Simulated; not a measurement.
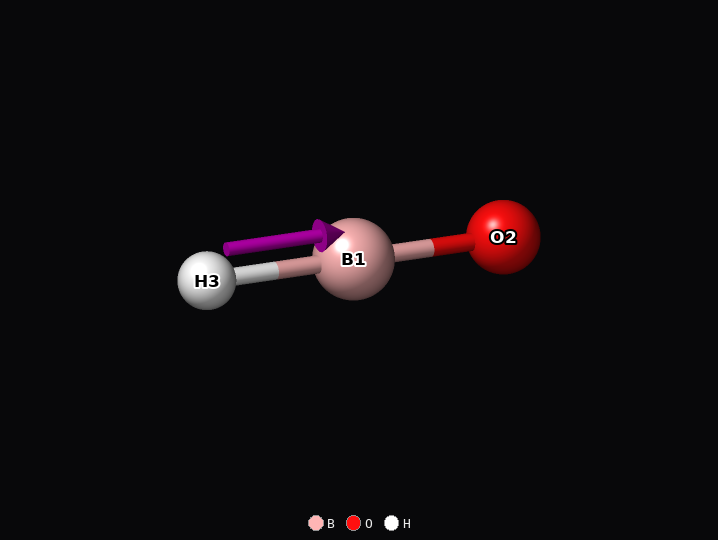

The arrows show one normal mode. Harmonic vibrations computed with RKS PBE0-D4/def2-TZVP at a stationary point of the same level.

Describe the motion.

Answer. Mostly B–H stretching.

Estimate its harmonic wavenumber.

Answer. 2894 cm⁻¹; it is mode 4 of 4 counted from the lowest.

Time and hardware: the PBE0-D4/def2-TZVP vibrational analysis behind this (3 atoms in its input) took 6 s of wall time on 2 threads of Intel Xeon Platinum 8175M. The host was shared, and the program was a development build.
